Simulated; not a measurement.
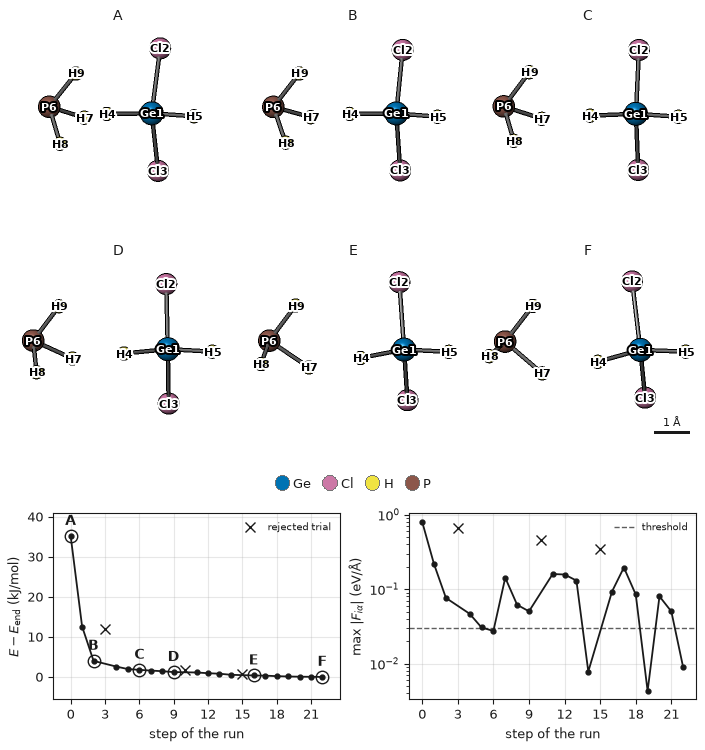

Frames of a relaxation of GePH5Cl2, marked on the history of the run. The picture is a ball-and-stick view, seen at a tilt.

The run was meant to prepare an end point of a later path (reaction) calculation, from a guessed geometry; whether the relaxed structure still is that end point isn't judged here.

Computed with RKS B3LYP/def2-SVP.

The input:
```yaml
crystal:
  periodic: [false, false, false]
  atoms:
    - { symbol: Ge, position_ang: [0.02327, -0.127501, 0.042448] }
    - { symbol: Cl, position_ang: [-0.040517, -0.484174, 2.2171] }
    - { symbol: Cl, position_ang: [2.022722, -0.448945, -0.731594] }
    - { symbol: H, position_ang: [-0.511861, 1.261655, -0.295721] }
    - { symbol: H, position_ang: [-0.824056, -1.260624, -0.559975] }
    - { symbol: P, position_ang: [1.719828, 2.675878, 1.271139] }
    - { symbol: H, position_ang: [2.593622, 1.560772, 1.42004] }
    - { symbol: H, position_ang: [1.504, 2.448017, -0.11501] }
    - { symbol: H, position_ang: [0.577192, 1.966222, 1.727473] }
basis:
  gaussian: { orbitals: def2-SVP }
hamiltonian:
  xc: b3lyp
relax:
  f_tol: 0.03
  max_steps: 50
output:
  orbitals: {}
```

Launched with:
```bash
dft run input.yaml --threads 4 --pin off --max-ram 5120MiB --backend cpu --events-out ev --progress --plain --runs-dir out
```

> What happens along the run?

H8 moves most after the best rigid fit: 1.38 Å. Largest moves by element: H 1.38 Å, P 0.77 Å, Ge 0.62 Å, Cl 0.59 Å. Some distances before and after: Ge1–P6 3.500 → 4.815 Å, Ge1–Cl2 2.205 → 2.170 Å, Ge1–H4 1.527 → 1.533 Å, P6–H7 1.424 → 1.430 Å. Bond angles that change, for instance: Cl3–Ge1–H4 112.3° → 108.1°, Cl2–Ge1–H5 104.6° → 108.1°, H8–P6–H9 96.4° → 93.2°. Over 19 accepted moves (22 points after the start) the energy falls by 35.2 kJ/mol. Largest force component: 0.8 eV/Å at the start, 0.0089 eV/Å at the end. The line search rejected the trial steps at points 3, 10, 15 of the run, counted from 0. The forces were under the threshold at step 6 (counted from 0), but the run went on from there. From step 0 to 2: P and H atoms move most (0.38 Å), energy −31.2 kJ/mol. From step 2 to 6: H atoms move most (0.22 Å), energy −2.25 kJ/mol. From step 6 to 9: H8 moves most (0.24 Å), energy −0.55 kJ/mol. From step 9 to 16: H8 moves most (0.38 Å), energy −0.85 kJ/mol. From step 16 to 22: H8 moves most (0.29 Å), energy −0.36 kJ/mol.

| step | E − E(0), kJ/mol | largest force component, eV/Å | note |
| --- | --- | --- | --- |
| 0 | 0.00 | 0.8008 |  |
| 1 | -22.60 | 0.2164 |  |
| 2 | -31.18 | 0.0764 |  |
| 3 | -23.29 | 0.6667 | rejected |
| 4 | -32.61 | 0.0468 |  |
| 5 | -33.23 | 0.0307 |  |
| 6 | -33.43 | 0.0275 |  |
| 7 | -33.60 | 0.1426 |  |
| 8 | -33.76 | 0.0618 |  |
| 9 | -33.97 | 0.0505 |  |
| 10 | -33.50 | 0.4607 | rejected |
| 11 | -34.08 | 0.1599 |  |
| 12 | -34.26 | 0.1576 |  |
| 13 | -34.39 | 0.1306 |  |
| 14 | -34.65 | 0.0079 |  |
| 15 | -34.57 | 0.3487 | rejected |
| 16 | -34.83 | 0.0932 |  |
| 17 | -34.87 | 0.1956 |  |
| 18 | -34.99 | 0.0849 |  |
| 19 | -35.08 | 0.0043 |  |
| 20 | -35.13 | 0.0802 |  |
| 21 | -35.16 | 0.0503 |  |
| 22 | -35.19 | 0.0089 |  |

Limits of the set-up: the start holds two separate molecules, 2.3 Å apart at their closest, whose relative position is a soft coordinate and is computed without a dispersion correction.

Run time: the B3LYP/def2-SVP relaxation behind this (9 atoms in its input) needed 42 s of wall time on 4 threads of Arm Neoverse V2, with a peak memory of 0.28 GiB. The host was shared, so the time is rough. The program was a development build.
